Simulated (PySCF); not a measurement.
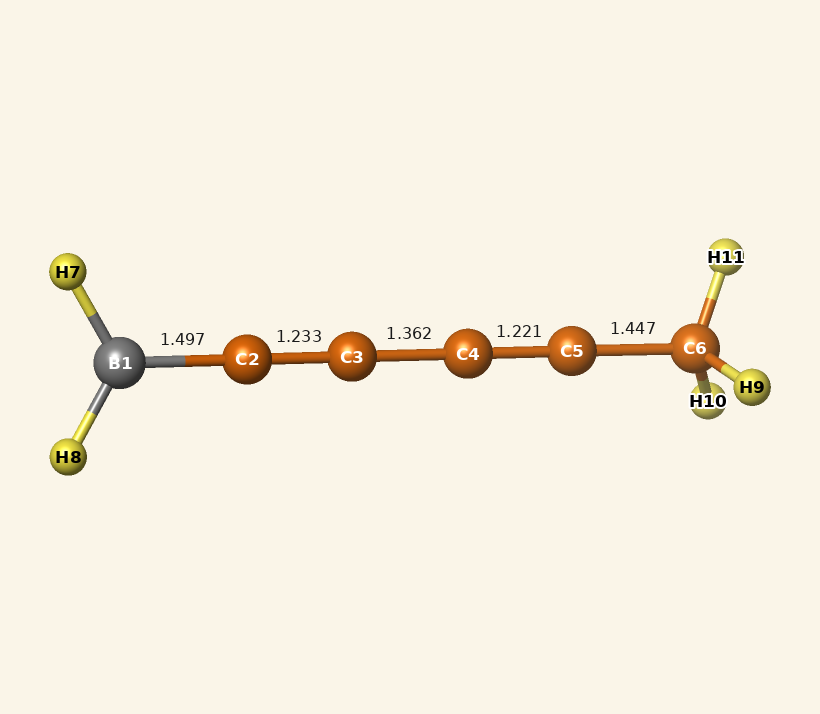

Bond lengths are marked in Å; every bond is drawn as one stick. The computed structure is the end point of a PBE0-D3(BJ)/def2-SVP optimisation. No frequency run is at hand to confirm it as a minimum.

> Assign a bond order to each marked bond.

B1–C2 single; C2–C3 triple; C3–C4 single; C4–C5 triple; C5–C6 single.

> Write the SMILES.

BC#CC#CC

The PBE0-D3(BJ)/def2-SVP geometry optimisation behind this (11 atoms in its input) took 29 s (wall time) on one thread of Arm Neoverse V1, with a peak memory of 0.43 GiB. The host was shared with other jobs, which can slow a run.
